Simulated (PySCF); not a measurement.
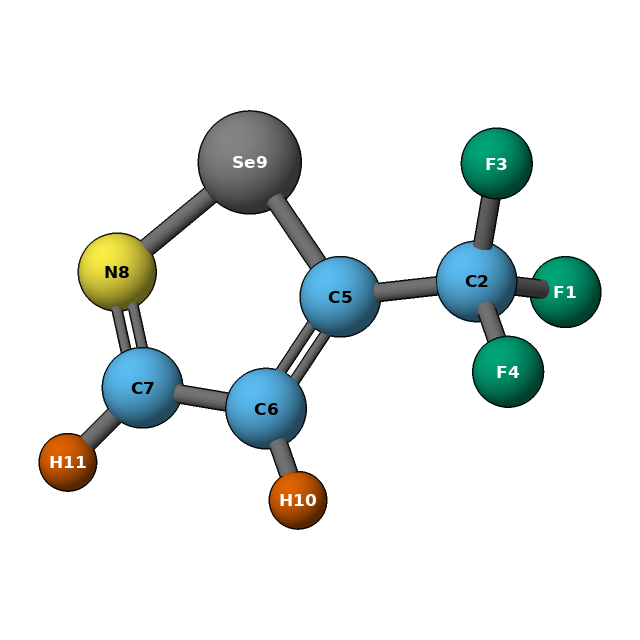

The questions are on isotropic NMR shieldings of the H atoms. Geometry: an image of a reaction path computed with GFN2-xTB, not a minimum. Method: GIAO PBE0/pcSseg-1 NMR shielding, non-relativistic, gas phase (PySCF 2.14.0).

List the isotropic NMR shieldings of the H atoms.

```tsv
atom	σ (ppm)
H10	24.02
H11	22.90
```

The PBE0/pcSseg-1 NMR shielding run behind this (11 atoms in its input) needed 25 s (wall time) on one thread of Arm Neoverse V2, with a peak memory of 0.92 GiB. The host was shared with other jobs, which can slow a run.
